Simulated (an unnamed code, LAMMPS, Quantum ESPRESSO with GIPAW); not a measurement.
# NMR parameters of a model of zirconosilicate glass, Zr2Si5Na2Li2O16, part 2 of 3

LAMMPS, the unnamed code and Quantum ESPRESSO with GIPAW; PBE.

So far: Making the glass; Relaxation by DFT.

### 2. Relaxation by DFT (continued)

Level of this step: DFT, PBE, plane waves, PAW, scalar-relativistic, relaxation; PAW set soft_1 (unnamed code).

Step by step:

```
step  energy less that of the first step (eV)  largest force component (eV/Å)  pressure (GPa)  volume (Å³)
   1                                   0.0000                          2.1616            6.54       342.30
   2                                  -0.9376                          1.3235            2.66       351.42
   3                                  -1.3717                          0.8026           -0.71       357.40
   4                                  -1.4938                          1.4084            0.10       361.21
   5                                  -1.6196                          0.2139            0.20       357.18
   6                                  -1.6361                          0.1721           -0.07       357.31
   7                                  -1.6444                          0.1325           -0.04       357.21
   8                                  -1.6554                          0.1159           -0.04       356.47
   9                                  -1.6576                          0.0853            0.02       356.21
  10                                  -1.6587                          0.0675            0.01       356.22
  11                                  -1.6599                          0.0450            0.00       356.02
  12                                  -1.6605                          0.0307           -0.02       355.90
 13*                                  -1.7104                          0.0318            0.22       355.90
  14                                  -1.7090                          0.0537           -0.10       357.67
  15                                  -1.7104                          0.0398           -0.04       357.42
 16*                                  -1.7133                          0.0398           -0.03       357.42
```

Relaxation steps marked * repeat the geometry before them on a plane-wave basis chosen anew for their cell, so energy and pressure can jump there.

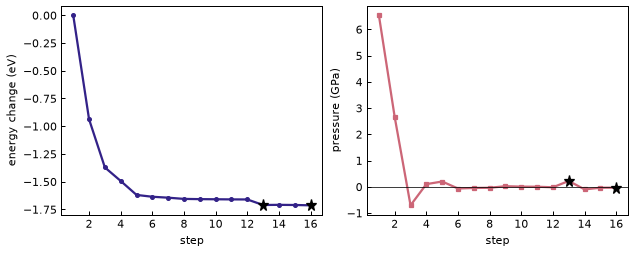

Energy and pressure along the relaxation. Stars mark steps on a basis chosen anew.

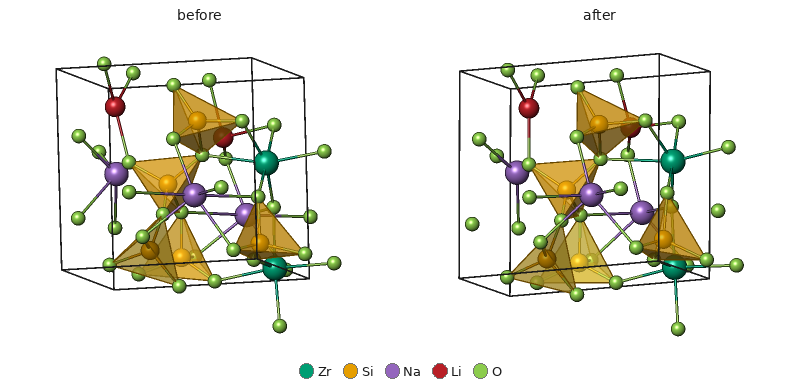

Before and after, at one scale. Bonds to atoms that aren't drawn are left out.

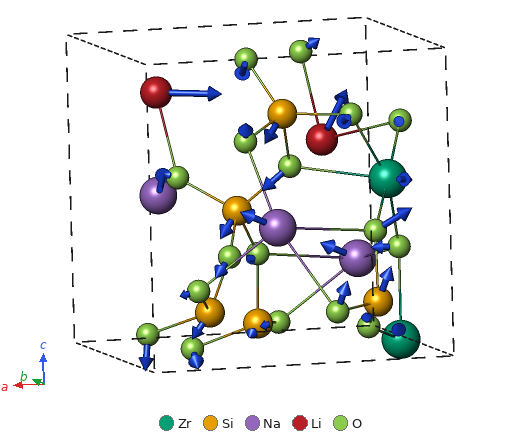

Displacements in the relaxation, exaggerated, measured against the changing cell; the longest in the cell stands for 0.42 Å. Bonds to atoms that aren't drawn are left out. Some periodic images of atoms are drawn too.

```
     cell as run  before  after  change
           a (Å)   6.995  7.159  +2.3 %
           b (Å)   6.995  6.940  -0.8 %
           c (Å)   6.995  7.208  +3.0 %
           α (°)   90.00  91.09  +1.2 %
           β (°)   90.00  93.35  +3.7 %
           γ (°)   90.00  90.52  +0.6 %
volume (Å³/atom)   12.68  13.24  +4.4 %
```

The atoms that moved most (Å, as changes of fractional coordinates times the final cell):

| atom | dx | dy | dz | length |
| --- | --- | --- | --- | --- |
| Na9 | 0.061 | -0.373 | 0.183 | 0.420 |
| Li10 | -0.401 | -0.001 | -0.031 | 0.402 |
| Li11 | -0.111 | -0.174 | 0.305 | 0.368 |
| O26 | -0.229 | 0.025 | 0.116 | 0.258 |
| O15 | 0.091 | -0.212 | -0.091 | 0.248 |
| Na8 | 0.147 | 0.162 | 0.070 | 0.230 |
| O19 | 0.110 | -0.180 | -0.035 | 0.214 |
| O22 | 0.150 | 0.057 | -0.136 | 0.210 |

The relaxed structure:

```cif
data_structure
_symmetry_space_group_name_H-M 'P 1'
_symmetry_Int_Tables_number 1
_cell_length_a 7.1588
_cell_length_b 6.9403
_cell_length_c 7.2078
_cell_angle_alpha 91.095
_cell_angle_beta 93.352
_cell_angle_gamma 90.518
_cell_volume 357.42
loop_
_atom_site_label
_atom_site_type_symbol
_atom_site_fract_x
_atom_site_fract_y
_atom_site_fract_z
_atom_site_occupancy
Zr1 Zr 0.05844 0.49393 0.52877 1
Zr2 Zr 0.10106 0.28764 0.03894 1
Si3 Si 0.03518 0.76829 0.12701 1
Si4 Si 0.59241 0.23882 0.10650 1
Si5 Si 0.58459 0.51848 0.43308 1
Si6 Si 0.61434 0.78453 0.07964 1
Si7 Si 0.36261 0.75591 0.71056 1
Na8 Na 0.33157 0.02604 0.34427 1
Na9 Na 0.97043 0.98343 0.59494 1
Li10 Li 0.77505 0.51889 0.84326 1
Li11 Li 0.34802 0.19455 0.74212 1
O12 O 0.56938 0.30799 0.32825 1
O13 O 0.77252 0.52494 0.57090 1
O14 O 0.42136 0.96138 0.63673 1
O15 O 0.48480 0.70103 0.90371 1
O16 O 0.13171 0.57297 0.05391 1
O17 O 0.78484 0.31099 0.02015 1
O18 O 0.08135 0.29333 0.73924 1
O19 O 0.13917 0.72130 0.71242 1
O20 O 0.57008 0.67737 0.27072 1
O21 O 0.39647 0.27937 0.99051 1
O22 O 0.40484 0.55868 0.56437 1
O23 O 0.11713 0.98004 0.07612 1
O24 O 0.11309 0.30263 0.33168 1
O25 O 0.82316 0.74742 0.01207 1
O26 O 0.02202 0.74828 0.35160 1
O27 O 0.59050 0.00594 0.13959 1
```

### 3. Electric field gradients

Quadrupolar couplings follow from the ground-state density, with its shape near the nuclei restored by PAW, so they come from a single point.

This step: DFT, PBE, plane waves, PAW, scalar-relativistic, field gradients; PAW set soft_1, on the relaxed atoms.

The input, input.yaml:

```yaml
crystal:
  lattice:
    - [7.15567016, -0.03289309, -0.21027125]
    - [-0.03289309, 6.9398941, -0.06807615]
    - [-0.21027125, -0.06807615, 7.20439619]
  atoms:
    - { symbol: Zr, position: [0.0584411, 0.49392504, 0.52876751] }
    - { symbol: Zr, position: [0.10105688, 0.28764325, 0.03893571] }
[... 19 atom lines left out ...]
    - { symbol: O, position: [0.40484274, 0.55867665, 0.5643707] }
    - { symbol: O, position: [0.11713369, 0.98004461, 0.07611955] }
    - { symbol: O, position: [0.1130914, 0.30262846, 0.3316841] }
    - { symbol: O, position: [0.82316466, 0.74742412, 0.01207327] }
    - { symbol: O, position: [0.02202416, 0.74828313, 0.35159506] }
    - { symbol: O, position: [0.59049903, 0.00593751, 0.13958955] }
  symmetry: { detect: false }
kpoints:
  mp_grid: { grid: [2, 2, 2] }
scf:
  occupations: { method: fixed }
hamiltonian:
  xc: pbe
  pseudopotentials: { kind: paw, frozen_core: stored, paw: { folder: soft_1 } }
output:
  forces: true
  stress: true
  efg:
    quadrupole_moments_barn: { Zr: -0.176, Na: 0.104, Li: -0.0401, O: -0.02558 }
  write_density: true
  write_potential: true
  elf: true
  volumetric_format: npy
```

The run is started by

```bash
> dft run input.yaml --threads 4 --pin off --max-ram 14336MiB --backend cpu --events-out ev --progress --plain --runs-dir out
```

Numbers of over 12 decimals in the logs are rounded to 6 here.

The program printed:

```text
[... set-up, SCF cycles and energies left out ...]
--- PAW observables at the nuclei: V_zz in 10²¹ V/m², potentials from the cell's mean, atoms counted from 1 ---
  atom   1  Zr V_zz =   +15.677717   η = 0.6612   by run symmetry: not_imposed   C_q = -66.7191 MHz
            electrostatic potential = -5918.463715 V   contact ρ = none
  atom   2  Zr V_zz =   +11.308646   η = 0.3959   by run symmetry: not_imposed   C_q = -48.1258 MHz
            electrostatic potential = -5918.297672 V   contact ρ = none
  atom   3  Si V_zz =    +3.168959   η = 0.6459   by run symmetry: not_imposed
            electrostatic potential = -1356.375773 V   contact ρ = none
  atom   4  Si V_zz =    -3.306722   η = 0.4006   by run symmetry: not_imposed
            electrostatic potential = -1355.599729 V   contact ρ = none
  atom   5  Si V_zz =    +1.843069   η = 0.8523   by run symmetry: not_imposed
            electrostatic potential = -1355.053470 V   contact ρ = none
  atom   6  Si V_zz =    -0.824002   η = 0.8324   by run symmetry: not_imposed
            electrostatic potential = -1355.160735 V   contact ρ = none
  atom   7  Si V_zz =    +4.714144   η = 0.8344   by run symmetry: not_imposed
            electrostatic potential = -1355.934909 V   contact ρ = none
  atom   8  Na V_zz =    -1.846057   η = 0.3378   by run symmetry: not_imposed   C_q = -4.6423 MHz
            electrostatic potential = -978.339266 V   contact ρ = none
  atom   9  Na V_zz =    -1.584309   η = 0.8907   by run symmetry: not_imposed   C_q = -3.9841 MHz
            electrostatic potential = -977.581603 V   contact ρ = none
  atom  10  Li V_zz =    +0.308960   η = 0.5440   by run symmetry: not_imposed   C_q = -0.2996 MHz
            electrostatic potential = -167.972661 V   contact ρ = none
  atom  11  Li V_zz =    +0.350695   η = 0.7831   by run symmetry: not_imposed   C_q = -0.3400 MHz
            electrostatic potential = -168.632988 V   contact ρ = none
  atom  12  O  V_zz =    +8.799478   η = 0.4546   by run symmetry: not_imposed   C_q = -5.4427 MHz
            electrostatic potential = -619.569850 V   contact ρ = none
  atom  13  O  V_zz =    +5.828082   η = 0.4568   by run symmetry: not_imposed   C_q = -3.6048 MHz
            electrostatic potential = -619.860833 V   contact ρ = none
  atom  14  O  V_zz =    +4.956768   η = 0.3009   by run symmetry: not_imposed   C_q = -3.0659 MHz
            electrostatic potential = -621.199063 V   contact ρ = none
  atom  15  O  V_zz =    +9.794094   η = 0.3358   by run symmetry: not_imposed   C_q = -6.0579 MHz
            electrostatic potential = -619.580695 V   contact ρ = none
  atom  16  O  V_zz =    +5.769324   η = 0.4385   by run symmetry: not_imposed   C_q = -3.5685 MHz
            electrostatic potential = -621.182884 V   contact ρ = none
  atom  17  O  V_zz =    +6.793593   η = 0.2189   by run symmetry: not_imposed   C_q = -4.2020 MHz
            electrostatic potential = -620.294746 V   contact ρ = none
  atom  18  O  V_zz =    -0.906453   η = 0.9784   by run symmetry: not_imposed   C_q = +0.5607 MHz
            electrostatic potential = -620.910890 V   contact ρ = none
  atom  19  O  V_zz =    +4.947614   η = 0.7725   by run symmetry: not_imposed   C_q = -3.0602 MHz
            electrostatic potential = -620.931763 V   contact ρ = none
  atom  20  O  V_zz =   +10.222677   η = 0.1760   by run symmetry: not_imposed   C_q = -6.3229 MHz
            electrostatic potential = -619.407134 V   contact ρ = none
  atom  21  O  V_zz =    +6.638208   η = 0.5327   by run symmetry: not_imposed   C_q = -4.1059 MHz
            electrostatic potential = -620.580756 V   contact ρ = none
  atom  22  O  V_zz =    +7.436782   η = 0.9017   by run symmetry: not_imposed   C_q = -4.5998 MHz
            electrostatic potential = -619.094839 V   contact ρ = none
  atom  23  O  V_zz =    +6.145900   η = 0.2523   by run symmetry: not_imposed   C_q = -3.8014 MHz
            electrostatic potential = -620.829635 V   contact ρ = none
  atom  24  O  V_zz =    +1.863729   η = 0.4167   by run symmetry: not_imposed   C_q = -1.1528 MHz
            electrostatic potential = -621.021495 V   contact ρ = none
  atom  25  O  V_zz =    +7.382831   η = 0.6121   by run symmetry: not_imposed   C_q = -4.5664 MHz
            electrostatic potential = -619.733488 V   contact ρ = none
  atom  26  O  V_zz =    +4.859097   η = 0.1942   by run symmetry: not_imposed   C_q = -3.0055 MHz
            electrostatic potential = -620.957261 V   contact ρ = none
  atom  27  O  V_zz =    +9.230040   η = 0.1288   by run symmetry: not_imposed   C_q = -5.7090 MHz
            electrostatic potential = -619.641052 V   contact ρ = none
--- Band table (eV; the first three rows and the last of 8) ---
[...]
```

Elapsed: 10 s, on 4 threads of Arm Neoverse V1, shared host; peak memory 1.2 GiB.

The largest coupling is 66.7 MHz, on Zr1 (Zr[6]).

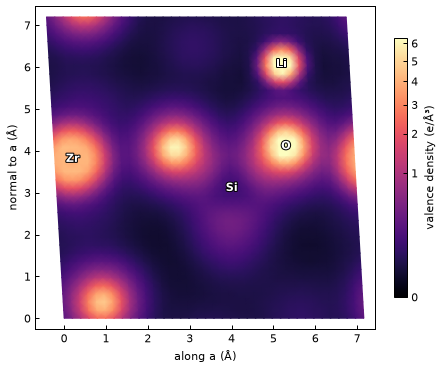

Valence density in the ac plane at fractional y = 0.518, with atoms of Zr and Si and Li and O within 0.2 Å of it. It is the smooth field of the valence electrons, not physical close to the nuclei. The colour scale is stretched toward low values.

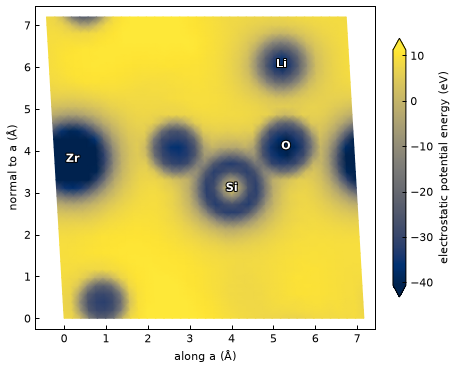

Electrostatic potential energy in the ac plane at fractional y = 0.518, with atoms of Zr and Si and Li and O within 0.2 Å of it. With pseudopotentials it is smooth inside the atoms' cores, unlike the true potential.

### 4. Ground state in pw.x

gipaw.x reads the ground state of pw.x, so the SCF is repeated there with files that carry the core reconstruction and a tight threshold.

A patched development version of Quantum ESPRESSO. The PAW files were made with ld1.x from the pslibrary 1.0.0 recipes, with GIPAW reconstruction switched on.

The input, scf.in:

```
&control
  calculation = 'scf'
  prefix = 'x'
  outdir = './tmp/'
  pseudo_dir = './'
/
&system
  ibrav = 0
  nat = 27
  ntyp = 5
  ecutwfc = 70
  ecutrho = 420
  nbnd = 82
  nosym = .true.
/
&electrons
  conv_thr = 1.0d-09
  mixing_beta = 0.7
  electron_maxstep = 100
/
ATOMIC_SPECIES
  Zr 91.224 Zr.pbe-spn-kjpaw_psl.1.0.0-gipaw.UPF
  Si 28.085 Si.pbe-n-kjpaw_psl.1.0.0-gipaw.UPF
  Na 22.990 Na.pbe-spn-kjpaw_psl.1.0.0-gipaw.UPF
  Li 6.940 Li.pbe-sl-kjpaw_psl.1.0.0-gipaw.UPF
  O 15.999 O.pbe-n-kjpaw_psl.1.0.0-gipaw.UPF
CELL_PARAMETERS angstrom
  7.15567016 -0.03289309 -0.21027125
  -0.03289309 6.93989410 -0.06807615
  -0.21027125 -0.06807615 7.20439619
ATOMIC_POSITIONS crystal
  Zr 0.05844110 0.49392504 0.52876751
  Zr 0.10105688 0.28764325 0.03893571
  Si 0.03517782 0.76829318 0.12700551
  Si 0.59240509 0.23882132 0.10649989
  Si 0.58459394 0.51847539 0.43307926
  Si 0.61434387 0.78453251 0.07964373
  Si 0.36261128 0.75591304 0.71055675
  Na 0.33157187 0.02603725 0.34426890
  Na 0.97042827 -0.01656855 0.59494449
  Li 0.77505125 0.51888505 0.84325873
  Li 0.34802423 0.19454966 0.74212181
  O 0.56937797 0.30799179 0.32825459
  O 0.77252400 0.52493661 0.57090387
  O 0.42136336 0.96137732 0.63673285
  O 0.48480006 0.70102683 0.90370966
  O 0.13170713 0.57296908 0.05391488
  O 0.78484071 0.31099234 0.02014685
  O 0.08135415 0.29332550 0.73923990
  O 0.13917277 0.72129532 0.71241857
  O 0.57008166 0.67736906 0.27072271
  O 0.39647294 0.27937056 0.99050658
  O 0.40484274 0.55867665 0.56437070
  O 0.11713369 0.98004461 0.07611955
  O 0.11309140 0.30262846 0.33168410
  O 0.82316466 0.74742412 0.01207327
  O 0.02202416 0.74828313 0.35159506
  O 0.59049903 0.00593751 0.13958955
K_POINTS automatic
  2 2 2 1 1 1
```

The run is started by

```bash
> mpirun -np 4 pw.x -nk 2 -in scf.in > scf.out
```

The program printed:

```text
bravais-lattice index     =            0
     lattice parameter (alat)  =      13.5282  a.u.
     unit-cell volume          =    2411.9806 (a.u.)^3
     number of atoms/cell      =           27
     number of atomic types    =            5
     number of electrons       =       164.00
     number of Kohn-Sham states=           82
     kinetic-energy cutoff     =      70.0000  Ry
     charge density cutoff     =     420.0000  Ry
     scf convergence threshold =      1.0E-09
     mixing beta               =       0.7000
     number of iterations used =            8  plain     mixing
     Exchange-correlation= SLA-PW-PBX-PBC
                           (   1   4   3   4   0   0   0)
[...]
Zr               12.00    91.22400     Zr( 1.00)
     Si                4.00    28.08500     Si( 1.00)
     Na                9.00    22.99000     Na( 1.00)
     Li                3.00     6.94000     Li( 1.00)
     O                 6.00    15.99900     O ( 1.00)

     No symmetry found
[...]
number of k points=     4
[...]
Dense  grid:   350599 G-vectors     FFT dimensions: (  90,  90,  90)

     Smooth grid:   190785 G-vectors     FFT dimensions: (  75,  72,  75)

     Check: negative core charge=   -0.000001

     Initial potential from superposition of free atoms

     starting charge     163.9711, renormalised to     164.0000
     Starting wfcs are  130 randomized atomic wfcs

     Self-consistent Calculation

     iteration #  1     ecut=    70.00 Ry     beta= 0.70
     Davidson diagonalization with overlap
     ethr =  1.00E-02,  avg # of iterations =  2.0

     total energy              =   -1761.09134753 Ry
     estimated scf accuracy    <       8.83148872 Ry

     iteration #  2     ecut=    70.00 Ry     beta= 0.70
     Davidson diagonalization with overlap
     ethr =  5.39E-03,  avg # of iterations =  6.5

     total energy              =   -1765.47619336 Ry
     estimated scf accuracy    <       2.80907619 Ry

     iteration #  3     ecut=    70.00 Ry     beta= 0.70
     Davidson diagonalization with overlap
     ethr =  1.71E-03,  avg # of iterations =  5.2

     total energy              =   -1765.86662726 Ry
     estimated scf accuracy    <       1.08084384 Ry

     iteration #  4     ecut=    70.00 Ry     beta= 0.70
     Davidson diagonalization with overlap
     ethr =  6.59E-04,  avg # of iterations =  4.5

     total energy              =   -1766.07805842 Ry
     estimated scf accuracy    <       0.18265465 Ry

     iteration #  5     ecut=    70.00 Ry     beta= 0.70
     Davidson diagonalization with overlap
     ethr =  1.11E-04,  avg # of iterations =  8.0

     total energy              =   -1766.30328549 Ry
     estimated scf accuracy    <       0.07332544 Ry

     iteration #  6     ecut=    70.00 Ry     beta= 0.70
     Davidson diagonalization with overlap
     ethr =  4.47E-05,  avg # of iterations =  3.5

     total energy              =   -1766.29077484 Ry
     estimated scf accuracy    <       0.04412943 Ry

[...]
total energy              =   -1766.31741316 Ry
[...]
iteration # 31     ecut=    70.00 Ry     beta= 0.70
     Davidson diagonalization with overlap
     ethr =  1.53E-12,  avg # of iterations =  9.0

     total energy              =   -1766.31741316 Ry
     estimated scf accuracy    <          1.4E-09 Ry

     iteration # 32     ecut=    70.00 Ry     beta= 0.70
     Davidson diagonalization with overlap
     ethr =  8.29E-13,  avg # of iterations =  9.5

     total energy              =   -1766.31741316 Ry
     estimated scf accuracy    <          2.5E-09 Ry

     iteration # 33     ecut=    70.00 Ry     beta= 0.70
     Davidson diagonalization with overlap
     ethr =  8.29E-13,  avg # of iterations =  6.8

     End of self-consistent calculation
     [one-electron energies left out]

!    total energy              =   -1766.31741316 Ry
     total all-electron energy =    -20386.611739 Ry
     estimated scf accuracy    <          2.3E-10 Ry

     The total energy is the sum of the following terms:
     one-electron contribution =    -530.03284223 Ry
     hartree contribution      =     348.69048354 Ry
     xc contribution           =    -225.33885515 Ry
     ewald contribution        =    -578.38956584 Ry
     one-center paw contrib.   =    -781.24663348 Ry

     convergence has been achieved in  33 iterations
[...]
JOB DONE.
```

(Part 2 of 3 ends here.)

[Banner, clock, file and message-heading lines were taken out of the pw.x and gipaw.x logs.]

[Logs are printed without paths, hosts, clocks, repeated set-up lines and the standing remarks that a program may print on its own settings, such as how far it seeks lower states.]

[Hosts, paths, dates, database ids (printed as entryN), source tags and the programs' standing remarks are cut or masked in the printed files.]

[Where a shifted k mesh is named, it is that of the shielding runs; field gradients and relaxations by the unnamed code can have run on the unshifted mesh.]

[This study's Quantum ESPRESSO runs used a patched development version (8.0dev).]
